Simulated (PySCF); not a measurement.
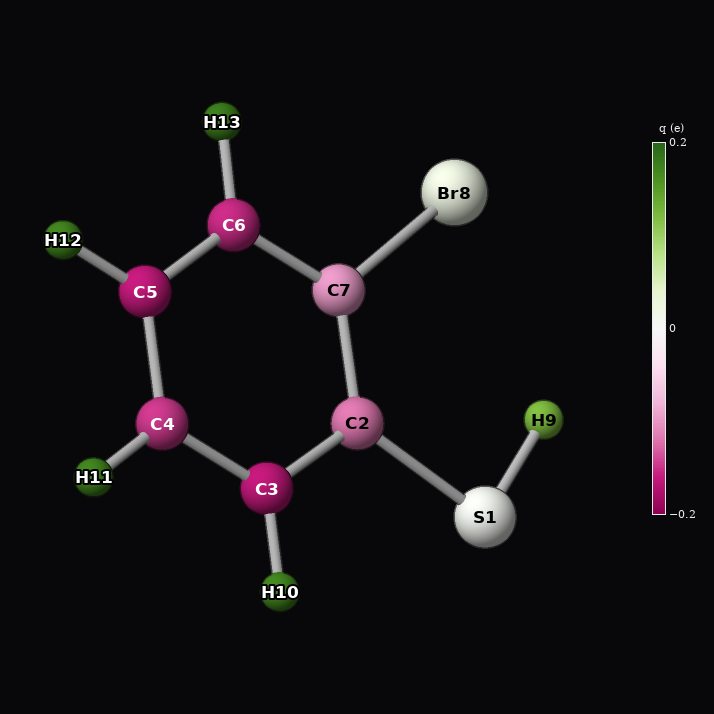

Atoms are coloured by their IAO charges. Computed geometry: PBE0-D3(BJ)/def2-SVP optimisation. No frequency run is at hand to confirm it as a minimum. Properties computed with PBE0/pcSseg-1 in acetone (IEF-PCM) (PySCF 2.14.0).

Which atom carries the highest charge (most positive or least negative)?

H13 (0.18 e).

And the lowest?

C3, C5 (−0.16 e).

List the IAO charges.

```csv
atom,value (e)
S1,0.01
C2,−0.12
C3,−0.16
C4,−0.15
C5,−0.16
C6,−0.15
C7,−0.10
Br8,0.02
H9,0.12
H10,0.17
H11,0.17
H12,0.17
H13,0.18
```

Cost: the PBE0/pcSseg-1 NMR shielding run behind this (13 atoms in its input) took 87 s on one thread (processor not recorded).
